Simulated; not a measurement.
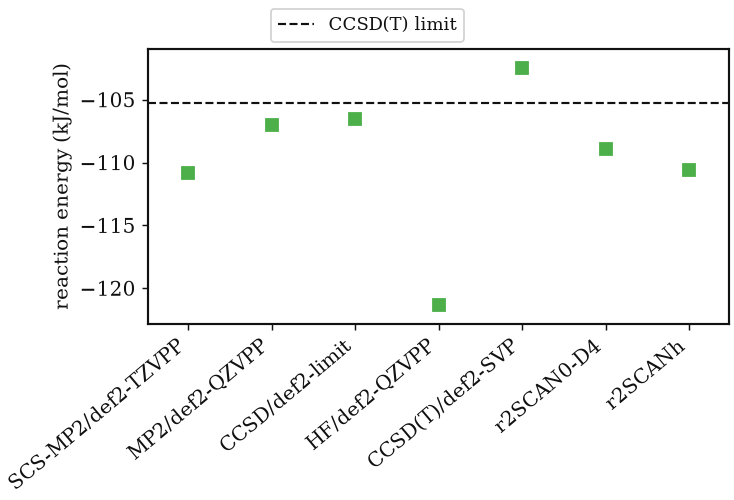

Electronic reaction energy of CH₆AlNSi (C[SiH]1[NH][AlH]1) + H₂O (O) → AlSiNH₄O (O[SiH]1[NH][AlH]1) + CH₄ (C) (SMILES in brackets) at several levels (functionals in def2-TZVPP unless a basis is named), isolated molecules at PBE0-D4 triple-zeta geometries, minima by their frequencies, no zero-point or thermal terms. The line is frozen-core CCSD(T) at the basis limit (MP2 extrapolated from triple and quadruple zeta, plus CCSD(T) less MP2 in a smaller set). No dispersion term is added to r2SCANh. The distance of SCS-MP2/def2-TZVPP, MP2/def2-QZVPP and CCSD(T)/def2-SVP to the limit includes basis error.

Question: What range do the values span, the line included?

Answer: From −121.3 kJ/mol (HF/def2-QZVPP) to −102.5 kJ/mol (CCSD(T)/def2-SVP).

Question: Give the values.

Answer:
```csv
level,kJ/mol,less CCSD(T) limit
SCS-MP2/def2-TZVPP,−110.8,−5.5
MP2/def2-QZVPP,−107.0,−1.8
CCSD/def2-limit,−106.6,−1.3
HF/def2-QZVPP,−121.3,−16.1
CCSD(T)/def2-SVP,−102.5,2.8
r2SCAN0-D4,−108.9,−3.6
r2SCANh,−110.6,−5.4
CCSD(T) limit,−105.3,0.0
```
